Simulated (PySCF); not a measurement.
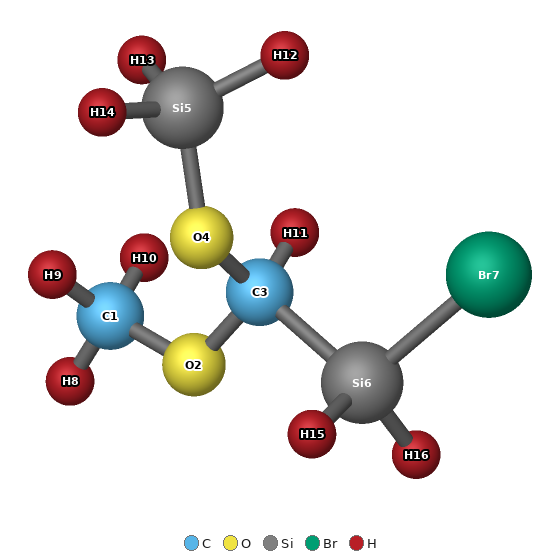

The molecule: C₂H₉BrO₂Si₂, SMILES CO[C@@H](O[SiH3])[SiH2]Br.

Kohn-Sham orbital energies near the frontier, ωB97X-D/def2-SVPD, PySCF, at a GFN2-xTB geometry (no frequency check), isolated molecule; empty levels in grey, levels within 0.03 eV side by side.

### Where do the frontier orbitals lie?

HOMO at −9.71 eV, LUMO at 1.61 eV, 11.32 eV apart.

### How far below the HOMO does the next level lie?

0.42 eV.

### List the levels with the atoms that carry most of them (a dash for levels above zero or within 0.03 eV of another, where shares mean little).

```
orbital  energy (eV)               Löwdin shares
 LUMO+1         1.67                           –
   LUMO         1.61                           –
   HOMO        −9.71  Br7 21 %, O4 21 %, C3 16 %
 HOMO−1       −10.13  Br7 62 %, O2 13 %, Si6 9 %
 HOMO−2       −10.30   Br7 41 %, O2 29 %, C1 6 %
```

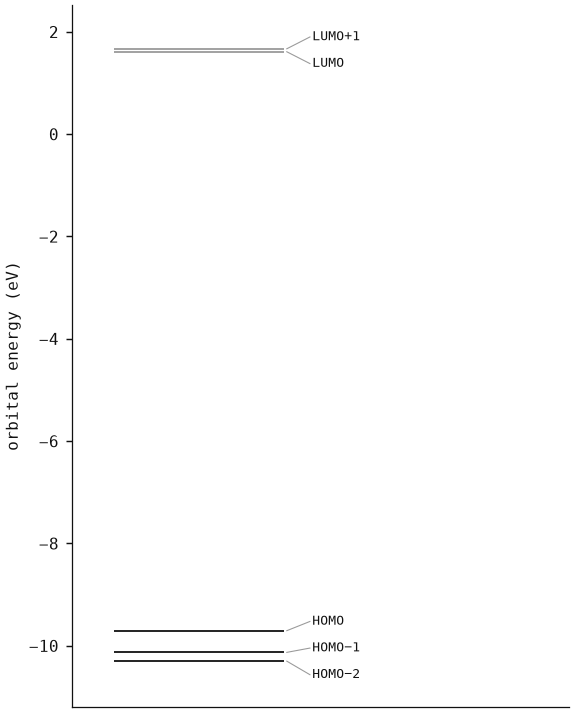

Caveats: the tight-binding geometry is rougher than a DFT one and adds to the error; spin-orbit coupling is left out, and with Br it can shift these levels and split any degenerate set; one conformer of a flexible molecule; empty levels above zero depend strongly on the basis.

Cost: the TDDFT wB97X-D/def2-SVPD run behind this (16 atoms in its input) needed 3.5 min of wall time on one thread of Intel Xeon at 2.5 GHz, with a peak memory of 1.1 GiB. The host was shared with other jobs.
